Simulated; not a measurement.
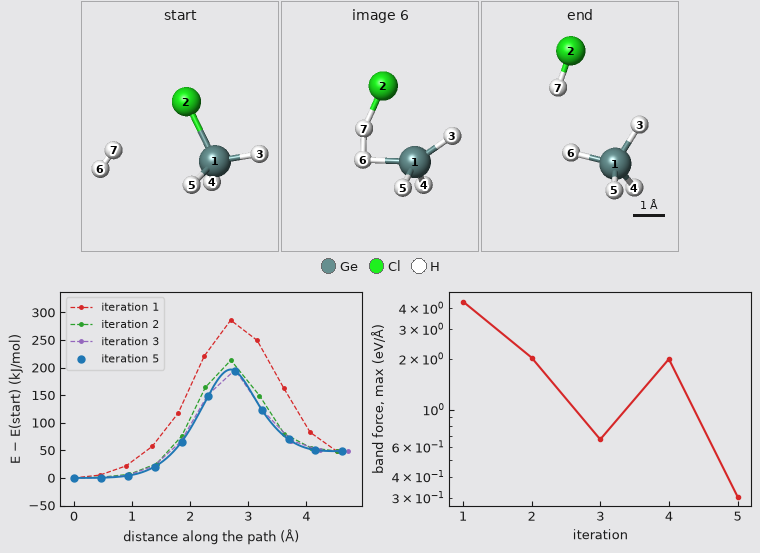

A search for the minimum-energy path of GeH5Cl, made up at the start of GeH3Cl and H₂ by the nudged elastic band. Images are numbered from 0 (start) to 10 (end). The plot follows the band through its iterations. A ball-and-stick model, seen at a tilt.

Theory: RKS revPBE-D4/def2-SVP. Run with 9 movable images; climbing image; force threshold 0.5 eV/Å; iteration limit 60; starting path through a guess of the saddle point.

Q: Did the band converge, and can the barrier be trusted?

A: The run met only a loose threshold, so the barrier can't be trusted yet. The band converged in 5 iterations. The largest component of the band force went from 4.4 to 0.3 eV/Å. The climbing image converged on the top of the path. Its curvatures weren't checked. The force threshold is so loose that the height of the top is at best an upper bound. The first iteration put the highest image at 286.1 kJ/mol. Forward barrier 194.2 kJ/mol, backward barrier 145.7 kJ/mol, with image 6 at the top; the reaction energy is +48.5 kJ/mol.

Limits of the set-up: the start holds two separate molecules, 3.0 Å apart at their closest, whose relative position is a soft coordinate.

The revPBE-D4/def2-SVP path search behind this (7 atoms in its input) needed 1.9 min of wall time on one thread of Intel Xeon Platinum 8259CL (Skylake/Cascade Lake), with a peak memory of 0.18 GiB. The command was `dft run input.yaml --threads 1 --pin off --max-ram 2048MiB --backend cpu --events-out ev --progress --plain --runs-dir out`. The host was shared, and the program was a development build.
